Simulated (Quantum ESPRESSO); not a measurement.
# Rh(111) under a row of overlayers, part 6 of 9

Wanted: work-function changes of Rh(111) along a row of adsorbates.

Quantum ESPRESSO 7.5; plane-wave DFT, PBE, GBRV ultrasoft pseudopotentials.

So far. Step 7 (SCF with pw.x, C overlayer): Inside the slab this potential holds the local part of the pseudopotentials, which can be repulsive at the nuclei; only its value in the vacuum has a meaning of its own. Step 8 (Projected density of states, C overlayer): The atomic orbitals miss 0.1 % of the occupied states; for empty states the projections can miss much more.

### 9. Relaxing the ions, N overlayer

System of this step: Rh(111), 5 layers, one monolayer of N on fcc sites. The cell holds 6 atoms: 5 Rh and 1 N. Its edges and angles: a = 2.687 Å, b = 2.687 Å, c = 27.776 Å, α = 90.0°, β = 90.0°, γ = 60.0°. It derives from Rh. Vacuum lies along c.

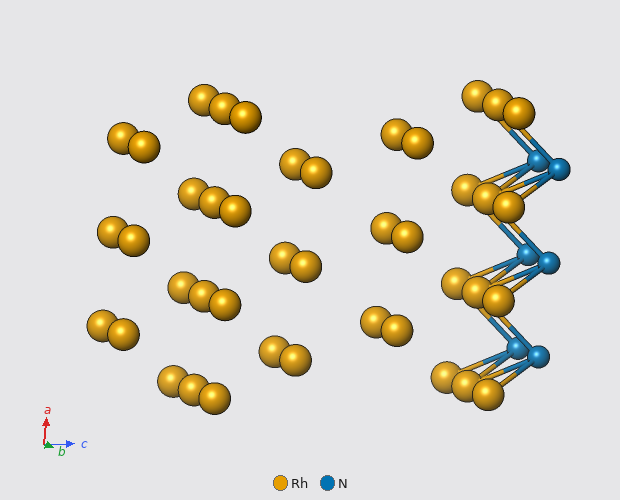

The cell of this step (rhodium orange, nitrogen blue). Bonds to atoms that aren't drawn are left out. 3×2×1 cells are drawn. Some periodic images of atoms are drawn too.

N.relax.in

```
&control
  prefix = 'N.relax'
  outdir = './out'
  pseudo_dir = './pseudo'
  nstep = 40
  forc_conv_thr = 0.001
  calculation = 'relax'
/
&system
  ibrav = 0
  nat = 6
  ntyp = 2
  ecutwfc = 40
  ecutrho = 200
  occupations = 'smearing'
  smearing = 'mv'
  degauss = 0.02
/
&electrons
  conv_thr = 1e-07
  mixing_beta = 0.4
  electron_maxstep = 120
  mixing_mode = 'local-TF'
/
&ions
/
ATOMIC_SPECIES
  Rh  102.9055  rh_pbe_v1.4.uspp.F.UPF
  N   14.0070  n_pbe_v1.2.uspp.F.UPF
CELL_PARAMETERS angstrom
  2.68700576850888 0.00000000000000 0.00000000000000
  1.34350288425444 2.32701525564402 0.00000000000000
  0.00000000000000 0.00000000000000 27.77572409168231
ATOMIC_POSITIONS crystal
  Rh  0.666666666700 0.666666666700 0.298822092724 0 0 0
  Rh  0.000000000000 0.000000000000 0.377809449298 0 0 0
  Rh  0.333333333300 0.333333333300 0.456796805871 0 0 0
  Rh  0.666666666700 0.666666666700 0.535784162445
  Rh  0.000000000000 0.000000000000 0.614771519019
  N   0.333333333333 0.333333333333 0.667318551946
K_POINTS automatic
  12 12 1 0 0 0
```

Command:

```sh
$ OMP_NUM_THREADS=1 mpirun -n 4 pw.x -nk 4 -in N.relax.in > N.relax.out
```

The log of the run:

```text
[banner, memory and clock lines left out]
Program PWSCF v.7.5 starts
[...]
Message from routine setup:
[...]
number of electrons       =        80.00
     number of Kohn-Sham states=           48
     kinetic-energy cutoff     =      40.0000  Ry
     charge density cutoff     =     200.0000  Ry
[...]
number of k points=    19  Marzari-Vanderbilt smearing, width (Ry)=  0.0200
[...]
Dense  grid:    56109 G-vectors     FFT dimensions: (  24,  24, 240)
[...]
negative rho (up, down):  3.023E-01 0.000E+00
     Starting wfcs are   64 randomized atomic wfcs
[...]
negative rho (up, down):  3.153E-01 0.000E+00
[...]
estimated scf accuracy    <     353.55544215 Ry
[...]
negative rho (up, down):  3.178E-01 0.000E+00
[...]
estimated scf accuracy    <      72.34974439 Ry
[...]
negative rho (up, down):  3.192E-01 0.000E+00
[...]
estimated scf accuracy    <      10.15691975 Ry
[...]
negative rho (up, down):  3.207E-01 0.000E+00
[...]
estimated scf accuracy    <       1.65523950 Ry
[...]
negative rho (up, down):  3.231E-01 0.000E+00
[...]
estimated scf accuracy    <       0.92645646 Ry
[...]
negative rho (up, down):  3.267E-01 0.000E+00
[...]
estimated scf accuracy    <       2.29137233 Ry
[...]
negative rho (up, down):  3.263E-01 0.000E+00
[...]
estimated scf accuracy    <       0.68048722 Ry
[...]
negative rho (up, down):  3.247E-01 0.000E+00
[...]
estimated scf accuracy    <       0.20308300 Ry
[...]
negative rho (up, down):  3.226E-01 0.000E+00
[...]
estimated scf accuracy    <       0.08307408 Ry
[...]
negative rho (up, down):  3.180E-01 0.000E+00
[...]
estimated scf accuracy    <       0.12866244 Ry
[...]
negative rho (up, down):  3.127E-01 0.000E+00
[...]
estimated scf accuracy    <       0.06336528 Ry
[...]
negative rho (up, down):  3.112E-01 0.000E+00
[...]
estimated scf accuracy    <       0.28206533 Ry
[...]
negative rho (up, down):  3.099E-01 0.000E+00
[...]
estimated scf accuracy    <       0.05265071 Ry
[...]
negative rho (up, down):  3.122E-01 0.000E+00
[...]
estimated scf accuracy    <       0.00321309 Ry
[...]
negative rho (up, down):  3.128E-01 0.000E+00
[...]
estimated scf accuracy    <       0.00170262 Ry
[...]
negative rho (up, down):  3.129E-01 0.000E+00
[...]
estimated scf accuracy    <       0.00141210 Ry
[...]
negative rho (up, down):  3.129E-01 0.000E+00
[...]
estimated scf accuracy    <       0.00068964 Ry
[...]
negative rho (up, down):  3.133E-01 0.000E+00
[...]
estimated scf accuracy    <       0.00088982 Ry
[...]
negative rho (up, down):  3.134E-01 0.000E+00
[...]
estimated scf accuracy    <       0.00028511 Ry
[...]
negative rho (up, down):  3.128E-01 0.000E+00
[...]
estimated scf accuracy    <       0.00010782 Ry
[...]
negative rho (up, down):  3.115E-01 0.000E+00
[...]
estimated scf accuracy    <       0.00003515 Ry
[...]
negative rho (up, down):  3.114E-01 0.000E+00
[...]
estimated scf accuracy    <       0.00001161 Ry
[...]
negative rho (up, down):  3.106E-01 0.000E+00
[...]
estimated scf accuracy    <       0.00000560 Ry
[...]
negative rho (up, down):  3.106E-01 0.000E+00
[...]
estimated scf accuracy    <       0.00000067 Ry
[...]
negative rho (up, down):  3.105E-01 0.000E+00
[...]
estimated scf accuracy    <       0.00000034 Ry
[...]
negative rho (up, down):  3.105E-01 0.000E+00
[...]
estimated scf accuracy    <       0.00000015 Ry
[...]
negative rho (up, down):  3.105E-01 0.000E+00
[...]
the Fermi energy is     5.3234 ev
!    total energy              =    -875.90179999 Ry
     estimated scf accuracy    <       0.00000004 Ry
     smearing contrib. (-TS)   =       0.00012163 Ry
     internal energy E=F+TS    =    -875.90192162 Ry
[...]
one-electron contribution =  -10828.88697107 Ry
     hartree contribution      =    5441.09798819 Ry
     xc contribution           =    -154.75822917 Ry
     ewald contribution        =    4666.64529043 Ry
     convergence has been achieved in  27 iterations
     negative rho (up, down):  3.105E-01 0.000E+00
[...]
Total force =     0.216168     Total SCF correction =     0.001034
[...]
negative rho (up, down):  3.093E-01 0.000E+00
[...]
negative rho (up, down):  3.103E-01 0.000E+00
[...]
estimated scf accuracy    <       0.91394240 Ry
[...]
negative rho (up, down):  3.110E-01 0.000E+00
[...]
estimated scf accuracy    <       0.34338569 Ry
[...]
negative rho (up, down):  3.121E-01 0.000E+00
[...]
estimated scf accuracy    <       0.05797553 Ry
[...]
negative rho (up, down):  3.128E-01 0.000E+00
[...]
estimated scf accuracy    <       0.00838255 Ry
[...]
negative rho (up, down):  3.142E-01 0.000E+00
[...]
estimated scf accuracy    <       0.00392985 Ry
[...]
negative rho (up, down):  3.144E-01 0.000E+00
[...]
estimated scf accuracy    <       0.00067001 Ry
[...]
negative rho (up, down):  3.142E-01 0.000E+00
[...]
estimated scf accuracy    <       0.00045045 Ry
[...]
negative rho (up, down):  3.137E-01 0.000E+00
[...]
estimated scf accuracy    <       0.00009826 Ry
[...]
negative rho (up, down):  3.129E-01 0.000E+00
[...]
estimated scf accuracy    <       0.00005177 Ry
[...]
negative rho (up, down):  3.125E-01 0.000E+00
[...]
estimated scf accuracy    <       0.00006194 Ry
[...]
negative rho (up, down):  3.119E-01 0.000E+00
[...]
estimated scf accuracy    <       0.00005021 Ry
[...]
negative rho (up, down):  3.109E-01 0.000E+00
[...]
estimated scf accuracy    <       0.00003065 Ry
[...]
negative rho (up, down):  3.107E-01 0.000E+00
[...]
estimated scf accuracy    <       0.00000405 Ry
[...]
negative rho (up, down):  3.104E-01 0.000E+00
[...]
estimated scf accuracy    <       0.00000149 Ry
[...]
negative rho (up, down):  3.103E-01 0.000E+00
[...]
estimated scf accuracy    <       0.00000063 Ry
[...]
negative rho (up, down):  3.103E-01 0.000E+00
[...]
estimated scf accuracy    <       0.00000017 Ry
[...]
negative rho (up, down):  3.103E-01 0.000E+00
[...]
estimated scf accuracy    <       0.00000021 Ry
[...]
negative rho (up, down):  3.103E-01 0.000E+00
[...]
the Fermi energy is     5.2601 ev
!    total energy              =    -875.93626529 Ry
     estimated scf accuracy    <       0.00000004 Ry
     smearing contrib. (-TS)   =       0.00072022 Ry
[...]
estimated scf accuracy    <       0.00000065 Ry
[...]
negative rho (up, down):  3.090E-01 0.000E+00
[...]
estimated scf accuracy    <       0.00000013 Ry
[...]
negative rho (up, down):  3.090E-01 0.000E+00
[...]
estimated scf accuracy    <       0.00000007 Ry
[...]
negative rho (up, down):  3.090E-01 0.000E+00
[...]
the Fermi energy is     5.3050 ev
!    total energy              =    -875.94135701 Ry
     estimated scf accuracy    <       0.00000004 Ry
     smearing contrib. (-TS)   =       0.00045682 Ry
     internal energy E=F+TS    =    -875.94181383 Ry
[...]
one-electron contribution =  -10733.27248088 Ry
     hartree contribution      =    5393.19648819 Ry
     xc contribution           =    -154.93392485 Ry
     ewald contribution        =    4619.06810372 Ry
     convergence has been achieved in  16 iterations
     negative rho (up, down):  3.090E-01 0.000E+00
[...]
Total force =     0.018311     Total SCF correction =     0.000733
[...]
negative rho (up, down):  3.082E-01 0.000E+00
[...]
negative rho (up, down):  3.082E-01 0.000E+00
[...]
estimated scf accuracy    <       0.00844890 Ry
[...]
negative rho (up, down):  3.082E-01 0.000E+00
[...]
estimated scf accuracy    <       0.00406811 Ry
[...]
negative rho (up, down):  3.082E-01 0.000E+00
[...]
estimated scf accuracy    <       0.00070353 Ry
[...]
negative rho (up, down):  3.082E-01 0.000E+00
[...]
estimated scf accuracy    <       0.00028718 Ry
[...]
negative rho (up, down):  3.082E-01 0.000E+00
[...]
estimated scf accuracy    <       0.00005986 Ry
[...]
negative rho (up, down):  3.082E-01 0.000E+00
[...]
estimated scf accuracy    <       0.00000272 Ry
[...]
negative rho (up, down):  3.082E-01 0.000E+00
[...]
estimated scf accuracy    <       0.00000138 Ry
[...]
negative rho (up, down):  3.082E-01 0.000E+00
[...]
estimated scf accuracy    <       0.00000021 Ry
[...]
negative rho (up, down):  3.082E-01 0.000E+00
[...]
estimated scf accuracy    <       0.00000007 Ry
[...]
negative rho (up, down):  3.082E-01 0.000E+00
[...]
estimated scf accuracy    <       0.00000002 Ry
[...]
negative rho (up, down):  3.082E-01 0.000E+00
[...]
the Fermi energy is     5.2820 ev
!    total energy              =    -875.94163630 Ry
     estimated scf accuracy    <          3.3E-09 Ry
     smearing contrib. (-TS)   =       0.00062533 Ry
     internal energy E=F+TS    =    -875.94226163 Ry
[...]
one-electron contribution =  -10735.69590780 Ry
     hartree contribution      =    5394.35412227 Ry
     xc contribution           =    -154.91770077 Ry
     ewald contribution        =    4620.31722468 Ry
     convergence has been achieved in  11 iterations
     negative rho (up, down):  3.082E-01 0.000E+00
[...]
Total force =     0.007245     Total SCF correction =     0.000338
[...]
negative rho (up, down):  3.082E-01 0.000E+00
[...]
negative rho (up, down):  3.082E-01 0.000E+00
[...]
estimated scf accuracy    <       0.00253939 Ry
[...]
negative rho (up, down):  3.082E-01 0.000E+00
[...]
estimated scf accuracy    <       0.00052093 Ry
[...]
negative rho (up, down):  3.082E-01 0.000E+00
[...]
estimated scf accuracy    <       0.00022084 Ry
[...]
negative rho (up, down):  3.082E-01 0.000E+00
[...]
estimated scf accuracy    <       0.00007016 Ry
[...]
negative rho (up, down):  3.082E-01 0.000E+00
[...]
estimated scf accuracy    <       0.00000602 Ry
[...]
negative rho (up, down):  3.082E-01 0.000E+00
[...]
estimated scf accuracy    <       0.00000059 Ry
[...]
negative rho (up, down):  3.082E-01 0.000E+00
[...]
estimated scf accuracy    <       0.00000042 Ry
[...]
negative rho (up, down):  3.082E-01 0.000E+00
[...]
estimated scf accuracy    <       0.00000013 Ry
[...]
negative rho (up, down):  3.082E-01 0.000E+00
[...]
estimated scf accuracy    <       0.00000004 Ry
[...]
negative rho (up, down):  3.082E-01 0.000E+00
[...]
estimated scf accuracy    <       0.00000002 Ry
[...]
negative rho (up, down):  3.082E-01 0.000E+00
[...]
estimated scf accuracy    <       0.00000001 Ry
[...]
negative rho (up, down):  3.082E-01 0.000E+00
[...]
estimated scf accuracy    <          7.7E-09 Ry
[...]
negative rho (up, down):  3.082E-01 0.000E+00
[...]
estimated scf accuracy    <          5.6E-09 Ry
[...]
negative rho (up, down):  3.082E-01 0.000E+00
[...]
the Fermi energy is     5.2746 ev
!    total energy              =    -875.94169840 Ry
     estimated scf accuracy    <          8.5E-10 Ry
     smearing contrib. (-TS)   =       0.00069105 Ry
     internal energy E=F+TS    =    -875.94238945 Ry
[...]
one-electron contribution =  -10732.39680157 Ry
     hartree contribution      =    5392.69019760 Ry
     xc contribution           =    -154.91093818 Ry
     ewald contribution        =    4618.67515269 Ry
     convergence has been achieved in  14 iterations
     negative rho (up, down):  3.082E-01 0.000E+00
[...]
Total force =     0.006189     Total SCF correction =     0.000183
[...]
negative rho (up, down):  3.081E-01 0.000E+00
[...]
negative rho (up, down):  3.081E-01 0.000E+00
[...]
estimated scf accuracy    <       0.02132900 Ry
[...]
negative rho (up, down):  3.082E-01 0.000E+00
[...]
estimated scf accuracy    <       0.00101115 Ry
[...]
negative rho (up, down):  3.082E-01 0.000E+00
[...]
the Fermi energy is     5.2688 ev
!    total energy              =    -875.94179213 Ry
     estimated scf accuracy    <          4.9E-10 Ry
     smearing contrib. (-TS)   =       0.00075283 Ry
     internal energy E=F+TS    =    -875.94254496 Ry
[...]
one-electron contribution =  -10721.56503798 Ry
     hartree contribution      =    5387.26689313 Ry
     xc contribution           =    -154.90299048 Ry
     ewald contribution        =    4613.25859037 Ry
     convergence has been achieved in  16 iterations
     negative rho (up, down):  3.081E-01 0.000E+00
[...]
Total force =     0.007690     Total SCF correction =     0.000098
[...]
negative rho (up, down):  3.091E-01 0.000E+00
[...]
negative rho (up, down):  3.092E-01 0.000E+00
[...]
estimated scf accuracy    <       0.04004316 Ry
[...]
negative rho (up, down):  3.093E-01 0.000E+00
[...]
estimated scf accuracy    <       0.00077587 Ry
[...]
negative rho (up, down):  3.093E-01 0.000E+00
[...]
estimated scf accuracy    <       0.00087205 Ry
[...]
negative rho (up, down):  3.094E-01 0.000E+00
[...]
estimated scf accuracy    <       0.00028430 Ry
[...]
negative rho (up, down):  3.094E-01 0.000E+00
[...]
estimated scf accuracy    <       0.00003176 Ry
[...]
negative rho (up, down):  3.094E-01 0.000E+00
[...]
estimated scf accuracy    <       0.00000625 Ry
[...]
negative rho (up, down):  3.094E-01 0.000E+00
[...]
estimated scf accuracy    <       0.00000440 Ry
[...]
negative rho (up, down):  3.094E-01 0.000E+00
[...]
estimated scf accuracy    <       0.00000081 Ry
[...]
negative rho (up, down):  3.093E-01 0.000E+00
[...]
estimated scf accuracy    <       0.00000048 Ry
[...]
negative rho (up, down):  3.093E-01 0.000E+00
[...]
estimated scf accuracy    <       0.00000035 Ry
[...]
negative rho (up, down):  3.092E-01 0.000E+00
[...]
estimated scf accuracy    <       0.00000024 Ry
[...]
negative rho (up, down):  3.092E-01 0.000E+00
[...]
estimated scf accuracy    <       0.00000010 Ry
[...]
negative rho (up, down):  3.092E-01 0.000E+00
[...]
estimated scf accuracy    <       0.00000002 Ry
[...]
negative rho (up, down):  3.092E-01 0.000E+00
[...]
estimated scf accuracy    <       0.00000001 Ry
[...]
negative rho (up, down):  3.092E-01 0.000E+00
[...]
estimated scf accuracy    <          3.9E-09 Ry
[...]
negative rho (up, down):  3.092E-01 0.000E+00
[...]
```

Run time: 8.9 min. Hardware: 4 MPI ranks of Arm Neoverse V1, shared host; peak memory 0.66 GiB.

Step by step:

| step | energy less that of the first step (eV) | largest force (eV/Å) |
| --- | --- | --- |
| 1 | 0.0000 | 4.4041 |
| 2 | -0.4689 | 1.8478 |
| 3 | -0.5382 | 0.3909 |
| 4 | -0.5420 | 0.1663 |
| 5 | -0.5428 | 0.1250 |
| 6 | -0.5441 | 0.1961 |
| 7 | -0.5456 | 0.2197 |
| 8 | -0.5477 | 0.2004 |
| 9 | -0.5496 | 0.1083 |
| 10 | -0.5500 | 0.0359 |
| 11 | -0.5500 | 0.0205 |

The atoms that moved most (Å):

| atom | dx | dy | dz | length |
| --- | --- | --- | --- | --- |
| Rh5 | 0.000 | 0.000 | 0.209 | 0.209 |
| N6 | 0.000 | 0.000 | -0.036 | 0.036 |
| Rh4 | 0.000 | 0.000 | 0.017 | 0.017 |

The relaxation lowers the energy by 92 meV an atom. On the free atoms the largest force ends at 0.020 eV/Å.

Numbers from this step:

* free energy: -11917.8011 eV
* Fermi energy: 5.274 eV

(Continued in part 7 of 9.)

[Logs are printed without paths, hosts, clocks, repeated set-up lines and the standing remarks that a program may print on its own settings, such as how far it seeks lower states.]

[Hosts, paths, dates, database ids (printed as entryN), source tags and the programs' standing remarks are cut or masked in the printed files.]

[Maps of the electrostatic potential energy from the unnamed code leave out the sawtooth potential of an applied field or a dipole correction, so their vacuum need not be flat; planar profiles and work functions include it.]
